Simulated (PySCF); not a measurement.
# B3LYP/6-31G(d) (spherical functions) run of GaCl (SMILES [Cl][Ga])

Aim: the energy change on altering one bond length of GaCl at B3LYP/6-31G* (spherical functions), from 2 runs. Input form: a Python script.

Program for the calculation: PySCF 2.14.0.

4 further runs of the same task are left out: 4 set aside as unsound or not needed.

### Step 1. Starting point

The species is GaCl (2 atoms), meant as a singlet with charge 0. SMILES: `[Cl][Ga]`. The shape is that of a PBE0-D4/def2-TZVP optimisation.

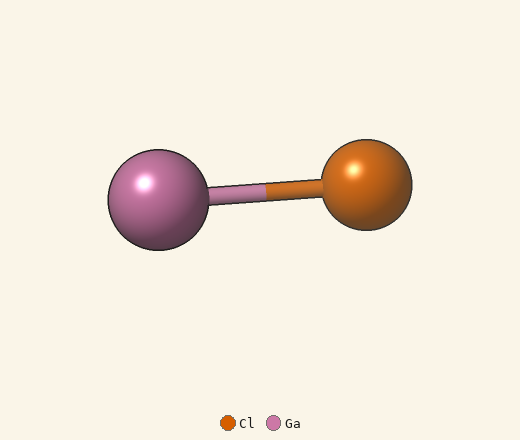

The structure, seen from a chosen angle (chlorine orange, gallium pink).

### Step 2. A single-point energy at B3LYP/6-31G(d) (spherical functions)

File geometry.xyz:

```xyz
2
ClGa
Cl     0.000000     0.000000    -0.023560
Ga     0.000000     0.000000     2.192160
```

File input.py:

```python
# ClGa
from pyscf import gto, dft

mol = gto.Mole()
mol.atom = 'geometry.xyz'
mol.basis = '6-31g*'
mol.spin = 0
mol.max_memory = 1860
mol.verbose = 3
mol.build()

ks = dft.RKS(mol)
ks.xc = 'b3lyp'
ks.grids.level = 5
ks.conv_tol = 1e-10
ks.kernel()
if not ks.converged:
    ks = ks.newton().run(ks.mo_coeff, ks.mo_occ)

energy = ks.e_tot
print('E(%s) = %.9f' % ('B3LYP', energy))
```

The run is started by

```console
$ OMP_NUM_THREADS=1 python input.py
```

Log:

```text
converged SCF energy = -2384.8907679281
E(B3LYP) = -2384.890767928
```

It took 4.2 s on 1 thread of Arm Neoverse V1, shared host; peak memory 0.26 GiB.

### Step 3. The distorted shape

File run.py:

```python
from pyscf import gto, dft

mol = gto.Mole()
mol.atom = 'Cl -0.000000 0.000000 -1.796140; Ga 0.000000 -0.000000 2.192160'
mol.spin = 0
mol.max_memory = 1860
mol.basis = '6-31g*'
mol.verbose = 4
mol.build()

mf = dft.RKS(mol, xc='b3lyp')
mf.grids.level = 5
mf.conv_tol = 1e-10
mf.kernel()
if not mf.converged:
    mf = mf.newton().run(mf.mo_coeff, mf.mo_occ)

e_final = mf.e_tot
print('E = %.10f Eh' % e_final)
```

The run is started by

```console
$ OMP_NUM_THREADS=1 python run.py
```

Log:

```text
PySCF version 2.14.0

[INPUT] num. atoms = 2
[INPUT] num. electrons = 48
[INPUT] charge = 0
[INPUT] spin (= nelec alpha-beta = 2S) = 0
[INPUT] symmetry False subgroup None
[INPUT] Mole.unit = angstrom
[INPUT] Symbol           X                Y                Z      unit          X                Y                Z       unit  Magmom
[INPUT]  1 Cl     0.000000000000   0.000000000000  -1.796140000000 AA    0.000000000000   0.000000000000  -3.394212681376 Bohr   0.0
[INPUT]  2 Ga     0.000000000000   0.000000000000   2.192160000000 AA    0.000000000000   0.000000000000   4.142582021227 Bohr   0.0

nuclear repulsion = 69.9236241393175
number of shells = 20
number of NR pGTOs = 146
number of NR cGTOs = 50
basis = 6-31g*
ecp = {}

[... 71 lines left out ...]
converged SCF energy = -2384.7863998042
E = -2384.7863998042 Eh
```

Wall time 6.3 s (1 thread of Arm Neoverse V1, shared host); peak memory 0.26 GiB.

### Step 4. Results

Level: B3LYP/6-31G* (spherical functions).

| quantity | value |
| --- | --- |
| first shape: total energy | -2384.89077 Eh |
| first shape: dipole moment | 2.35 D |
| first shape: HOMO energy | -7.38 eV |
| first shape: LUMO energy | -1.95 eV |
| first shape: HOMO–LUMO gap | 5.44 eV |
| distorted shape: total energy | -2384.78640 Eh |
| distorted shape: dipole moment | 11.48 D |
| distorted shape: HOMO energy | -5.49 eV |
| distorted shape: LUMO energy | -3.95 eV |
| distorted shape: HOMO–LUMO gap | 1.53 eV |
| energy change with the Cl1–Ga2 bond stretched from 2.216 to 3.988 Å | 2.840 eV |

In words: With the Cl1–Ga2 bond stretched from 2.216 to 3.988 Å the energy rises by 2.84 eV (65 kcal/mol). The first shape isn't relaxed at this level, so the change isn't measured from a minimum.
